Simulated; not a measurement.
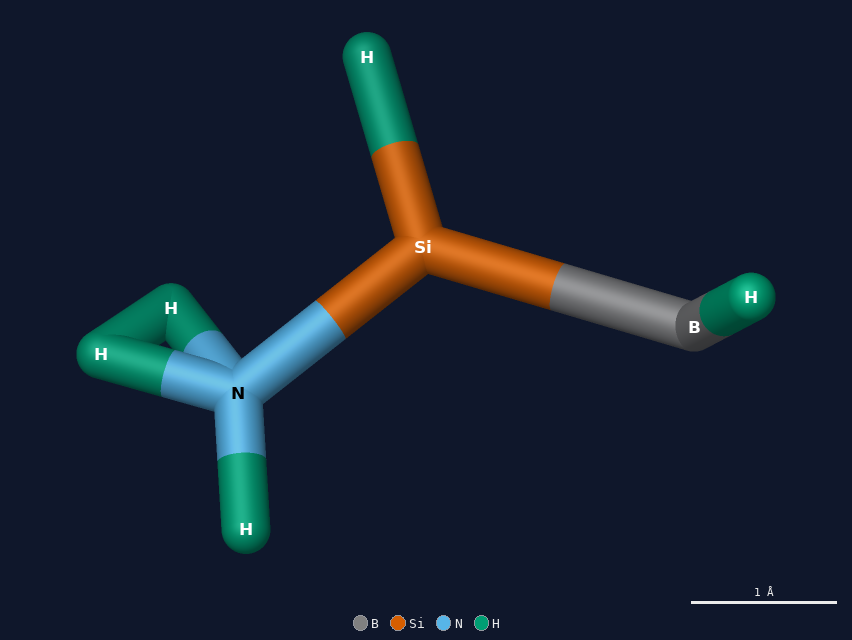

The picture shows the input geometry.

Input file:

```yaml
crystal:
  periodic: [false, false, false]
  atoms:
    - {symbol: B, position_ang: [-0.696407, 0.758236, -1.354035]}
    - {symbol: Si, position_ang: [-0.192915, 0.256611, 0.532017]}
    - {symbol: N, position_ang: [0.853803, -0.970973, 0.861912]}
    - {symbol: H, position_ang: [0.410695, -0.993038, 1.780372]}
    - {symbol: H, position_ang: [-0.046458, 1.580789, -1.913752]}
    - {symbol: H, position_ang: [-0.696764, 0.919035, 1.750295]}
    - {symbol: H, position_ang: [1.115257, -1.232373, 1.804782]}
    - {symbol: H, position_ang: [1.307100, -1.546825, 0.164590]}
basis:
  gaussian: {orbitals: def2-SVP}
total_charge: 1
hamiltonian: {xc: pbe, dispersion: d4}
relax: {f_tol: 0.03, max_steps: 250}
```

Command:

```sh
dft run in.yaml --threads 2 --pin off --events-out ev --progress --plain --max-ram 4352MiB
```

What the program printed (its end):

```
mean field -10104.37008702 eV, -371.3287517099 hartree, gradient 1.4e-5 eV, S^2 0.000000; 2 other end points of the search recorded, 0 dependent functions left out
the calculation of the forces begins
reference -10104.37011932 eV, -371.3287528971 hartree; 15, 15 occupied and 56, 56 virtual orbitals, 812 factors
Total energy: -10104.48727944 eV, -371.3330584519 hartree
Atom 0 at    -0.426054     0.861412    -1.054031 Å, force    -0.006574    -0.000418    -0.010836 eV/Å
Atom 1 at     0.324296     0.856525     0.719454 Å, force     0.000353    -0.000020     0.006318 eV/Å
Atom 2 at     0.789260    -1.021872     1.045820 Å, force    -0.009087     0.003916     0.000671 eV/Å
Atom 3 at    -0.037300    -1.641979     1.119677 Å, force     0.003821     0.001902     0.000029 eV/Å
Atom 4 at    -0.534518     1.223971    -2.198411 Å, force     0.003680    -0.001355     0.005174 eV/Å
Atom 5 at    -0.776698     1.026149     1.732024 Å, force     0.005627    -0.002971    -0.001113 eV/Å
Atom 6 at     1.305345    -1.108485     1.940620 Å, force     0.000510    -0.002368    -0.001811 eV/Å
Atom 7 at     1.409979    -1.424259     0.321028 Å, force     0.001670     0.001314     0.001567 eV/Å
Dipole moment:     0.128877    -0.720552    -0.008807 e Å
```

Cost: the run behind this (8 atoms in its input) took 13 s of wall time on 2 threads of Arm Neoverse V1. The host was shared, and the program was a development build.
